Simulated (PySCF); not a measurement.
**Run report: C2H8Ge, excited-state calculation**

C2H8Ge, SMILES [CH3][GeH2][CH3], computed with TDDFT B3LYP/def2-SVPD, vertical, gas phase, core orbitals frozen in the response (PySCF 2.14.0).

The geometry comes from this level: GFN2-xTB.

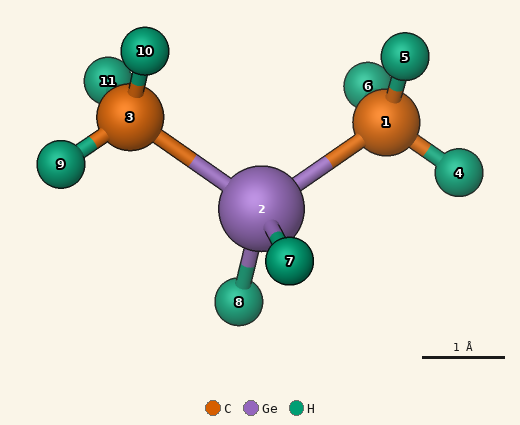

Fig. 1: The structure (ball-and-stick view, seen at a tilt; atoms are numbered from 1 in the order of the input). Sticks mark near contacts.

**Key numbers**

| quantity | value |
| --- | --- |
| outcome | converged |
| total energy | −2157.766863 hartree |
| HOMO | −8.34 eV |
| LUMO | 0.29 eV |
| dipole moment | 0.65 D |
| mean polarisability | 58.05 a.u. |
| lowest singlet excitation | 7.68 eV |
| hardware | 1 CPU thread, shared host |
| wall time | 11 s |
| peak memory | 0.55 GiB |

Spin–orbit coupling is left out, which matters for the heavy atoms.

**Input file**
```
{"job": {"kind": "uv", "xc": "B3LYP", "basis": "def2-SVPD", "nstates": 8, "ntriplets": 3}, "charge": 0, "multiplicity": 1}
C      1.552105     0.583479    -0.076943
Ge     0.102751    -0.688229     0.316480
C     -1.644867     0.042124    -0.216303
H      2.520119     0.184449     0.212082
H      1.396685     1.515723     0.460293
H      1.583084     0.808612    -1.140064
H      0.098101    -1.022623     1.784398
H      0.354243    -1.989782    -0.397007
H     -2.449389    -0.655589    -0.003516
H     -1.849986     0.967157     0.316307
H     -1.657421     0.257350    -1.281690
```

The first line tells a small driver script what to run in PySCF; the rest is the geometry in Å.

**What the program printed**
```
coarse grid: 37552 points
cycle   1  E = -2157.7035241484  dE = -6.805e-01  |g| = 5.835e-01  |ddm| = 3.769e+00
cycle   2  E = -2157.6633944042  dE =  4.013e-02  |g| = 7.213e-01  |ddm| = 1.113e+00
cycle   3  E = -2157.7665675344  dE = -1.032e-01  |g| = 2.861e-02  |ddm| = 7.030e-01
cycle   4  E = -2157.7668333829  dE = -2.658e-04  |g| = 1.226e-02  |ddm| = 5.886e-02
cycle   5  E = -2157.7668673381  dE = -3.396e-05  |g| = 2.998e-03  |ddm| = 1.393e-02
cycle   6  E = -2157.7668691756  dE = -1.837e-06  |g| = 4.253e-04  |ddm| = 4.174e-03
final grid: 78432 points
cycle   7  E = -2157.7668625041  dE = -5.951e-08  |g| = 3.775e-04  |ddm| = 5.025e-03
cycle   8  E = -2157.7668625054  dE = -1.354e-09  |g| = 3.966e-04  |ddm| = 1.038e-03
cycle   9  E = -2157.7668625386  dE = -3.313e-08  |g| = 4.449e-05  |ddm| = 4.516e-04
cycle  10  E = -2157.7668625391  dE = -5.539e-10  |g| = 5.972e-06  |ddm| = 6.133e-05
```

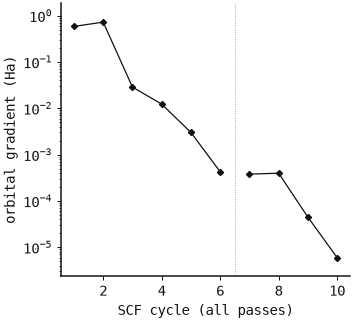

Fig. 2: Convergence of the self-consistent field: orbital gradient against the SCF cycle. The dotted line marks the change from a coarse to the final integration grid. The first 6 cycles use a coarse grid, the final grid takes over at cycle 7, and the field converges after 10 cycles in all.

```
converged SCF energy = -2157.7668625391

Static polarisability (au): isotropic 58.046, principal 51.745 57.460 64.935

Singlet excitations
state   eV       nm        f      main configurations
  1   7.6845    161.3   0.03334   H->L 0.99
  2   7.9777    155.4   0.00254   H-1->L 0.97
  3   8.1022    153.0   0.04084   H-2->L 0.99
  4   8.1211    152.7   0.03726   H->L+1 0.96
  5   8.2760    149.8   0.03672   H-1->L+1 0.85, H->L+2 0.12
  6   8.3776    148.0   0.00000   H-2->L+1 0.98
  7   8.5183    145.6   0.29985   H->L+2 0.85, H-1->L+1 0.11
  8   8.6209    143.8   0.24942   H-1->L+2 0.97

Triplet excitations (Tamm-Dancoff, eV): 7.5073 7.6238 7.8259
```

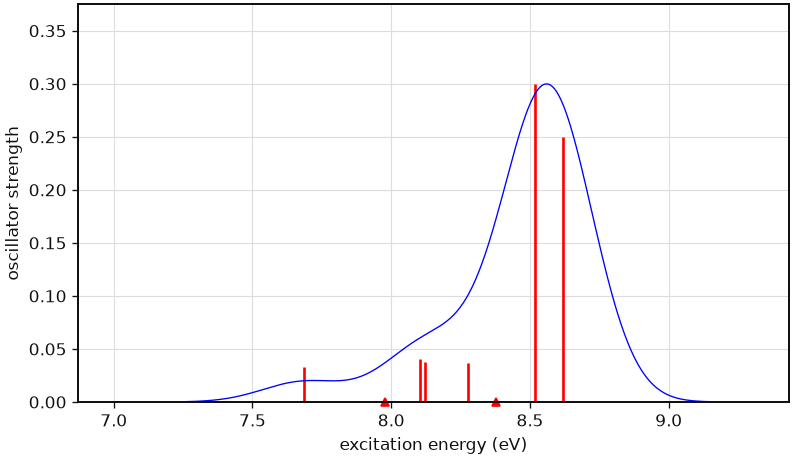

Fig. 3: Computed excitations as sticks (degenerate states added up, dark ones marked on the axis), with a Gaussian envelope of 0.35 eV full width at half maximum, scaled to the tallest. Of the 8 states the lowest lies at 7.68 eV (f = 0.033); the strongest line is at 8.52 eV, or 146 nm (f = 0.300).

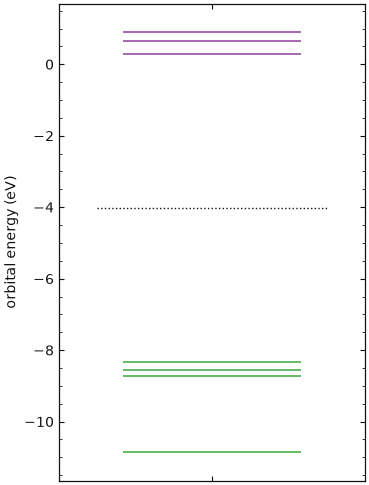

Fig. 4: Orbital energies near the frontier; the dotted line parts filled from empty levels, and levels within 0.02 eV of each other stand side by side. Highest filled −8.34 eV, lowest empty 0.29 eV, 8.63 eV apart.
